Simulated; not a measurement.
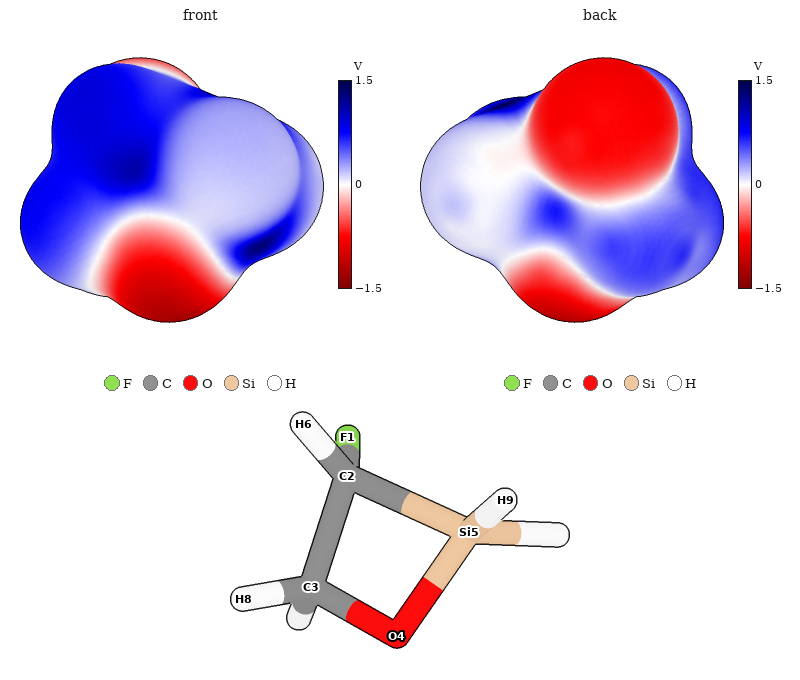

The picture shows: C2H5FOSi (SMILES FC1CO[SiH2]1). The molecular electrostatic potential painted on the density surface at 0.001 e/bohr³, seen from the front and from behind; the colour scale runs from red (negative) to blue (positive). The bare structure is drawn below in the same view.

Geometry: PBE0-D4/def2-TZVP.

Level of theory: RKS PBE0-D4/def2-TZVPP.

```yaml
atoms:
  - { symbol: F, position_ang: [-1.8204, -0.3278, -0.8109] }
  - { symbol: C, position_ang: [-0.8761, -0.0831, 0.1669] }
  - { symbol: C, position_ang: [0.2907, -1.0898, 0.1533] }
  - { symbol: O, position_ang: [1.4299, -0.2164, -0.0119] }
  - { symbol: Si, position_ang: [0.5103, 1.1621, -0.2068] }
  - { symbol: H, position_ang: [-1.3905, -0.0238, 1.1278] }
  - { symbol: H, position_ang: [0.1973, -1.7734, -0.6955] }
  - { symbol: H, position_ang: [0.4008, -1.6651, 1.0760] }
  - { symbol: H, position_ang: [0.8208, 2.2287, 0.7804] }
  - { symbol: H, position_ang: [0.5202, 1.7373, -1.5763] }
```

Q: Where is the surface potential most negative and most positive?

A: The most negative region (about −1.2 V, or −28 kcal/mol for a unit charge) lies over O4, the most positive (about +1.3 V, or +30 kcal/mol for a unit charge) over Si5. O4 is a likely acceptor of a hydrogen bond.

Time and hardware: a run of the PBE0-D4/def2-TZVPP single point behind this (10 atoms in its input) needed 1.4 s of wall time on 4 threads of Intel Xeon 6975P-C. Launch command: `dft run in.yaml --threads 4 --pin off --events-out ev --progress --plain --max-ram 10444MiB`. The host was shared with other jobs. The program was a development build.
